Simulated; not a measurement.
System: VMo$_{2}$S$_{6}$, space group P-3m1, 9 atoms in the cell.

```cif
data_structure
_symmetry_space_group_name_H-M 'P 1'
_symmetry_Int_Tables_number 1
_cell_length_a 3.1876
_cell_length_b 3.1876
_cell_length_c 20.3386
_cell_angle_alpha 90.000
_cell_angle_beta 90.000
_cell_angle_gamma 120.000
_cell_volume 178.97
loop_
_atom_site_label
_atom_site_type_symbol
_atom_site_fract_x
_atom_site_fract_y
_atom_site_fract_z
_atom_site_occupancy
V1 V 0.00000 0.00000 0.00000 1
Mo1 Mo 0.66667 0.33333 0.66720 1
Mo2 Mo 0.33333 0.66667 0.33280 1
S1 S 0.33333 0.66667 0.07202 1
S2 S 0.66667 0.33333 0.41087 1
S3 S 0.00000 0.00000 0.74523 1
S4 S 0.33333 0.66667 0.58913 1
S5 S 0.66667 0.33333 0.92798 1
S6 S 0.00000 0.00000 0.25477 1
```

Computed with an electronic-structure code: DFT r2SCAN, scalar-relativistic, plane waves, PAW, spin-polarised, 12×12×2 k mesh, 500 eV cutoff.

What will the band structure and density of states look like? The path is Γ–M–K–Γ–A–L–H–A|L–M|H–K.

A metal: bands cross the Fermi level along this path. Bands cross the Fermi level on Γ–M, M–K, K–Γ, A–L, L–H and H–A, and not on Γ–A, L–M and H–K. At M the nearest levels lie 0.23 eV below and 0.24 eV above the Fermi level. The density of states at the Fermi level isn't well fixed here: it changes fast, and within 0.3 eV it runs from 1.8 to 11 per eV and cell.

The run may have settled in a state above the lowest, so this need not be the ground state. The structure is an invented one, so it need not be a known or stable phase.

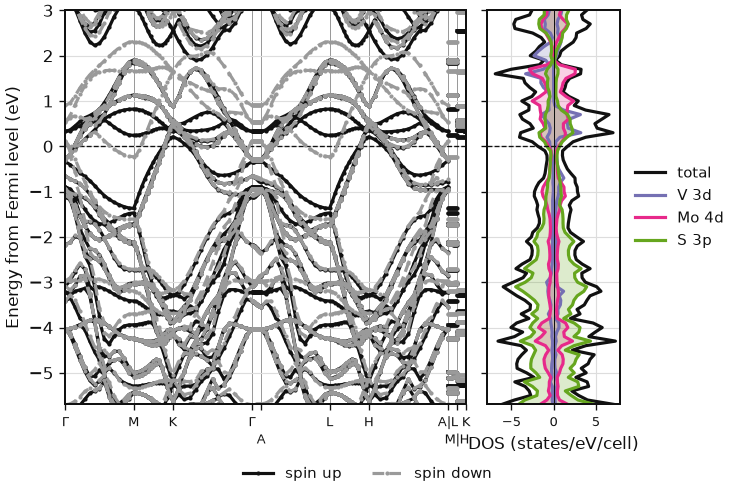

Band structure and density of states. Energies are counted from the Fermi level. The partial curves are projected on Löwdin-orthogonalised atomic shells. Spin-down states are drawn negative.

Run time: the r2SCAN single point behind this (9 atoms in its input) took 5.2 min on one thread of Intel Xeon 6975P-C (Granite Rapids), with a peak memory of 1.9 GiB. Launch command: `dft run input.yaml --threads 1 --pin off --max-ram 2560MiB --backend cpu --events-out ev --progress --plain --runs-dir out`. The host was shared with other jobs. The program was a development build.
